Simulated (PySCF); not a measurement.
```xyz
16

C     0.1766    1.3986   -0.6378
C    -0.0603    0.0407    0.0276
C    -0.2716   -1.0378   -1.0410
C     1.1296   -0.3225    0.9234
C    -1.3025    0.1438    0.8770
O    -2.0057    1.0825    1.0367
Cl   -1.7025   -1.3695    1.7170
H     0.3102    2.1740    0.1118
H     1.0676    1.3530   -1.2582
H    -0.6708    1.6722   -1.2610
H     0.6061   -1.0897   -1.6801
H    -1.1344   -0.7986   -1.6585
H    -0.4276   -2.0109   -0.5845
H     1.2624    0.4257    1.7017
H     0.9801   -1.2913    1.3916
H     2.0352   -0.3614    0.3231
```

Geometry: GFN2-xTB.

The calculation used CAM-B3LYP/def2-SVPD, SCF density, gas phase in PySCF.

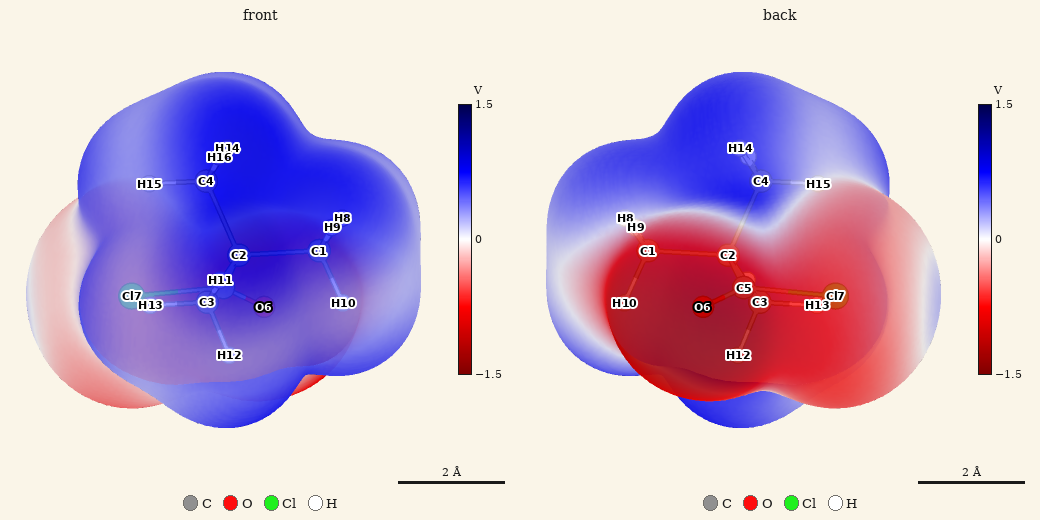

C$_{5}$H$_{9}$ClO (SMILES CC(C)(C)C(=O)Cl). The molecular electrostatic potential painted on the density surface at 0.001 e/bohr³, seen from the front and from behind; red is negative and blue positive.

Which sites attract a positive test charge, and which a negative one?

Answer. A positive charge is drawn to the negative regions and a negative charge to the positive ones. The most negative region (about −1.2 V) lies over O6, the most positive (about +0.8 V) over H9, H11 and H16. Cl7 shows a σ-hole: about +0.2 V at the tip opposite its bond, against about −0.3 V on its flanks. O6 is a likely acceptor of a hydrogen bond.

How polar is the molecule by this calculation?

Answer. Its dipole moment is 3.07 D.

Time and hardware: the TDDFT CAM-B3LYP/def2-SVPD run behind this (16 atoms in its input) needed 58 s of wall time on one thread of Arm Neoverse V1, with a peak memory of 1 GiB. The host was shared with other jobs.
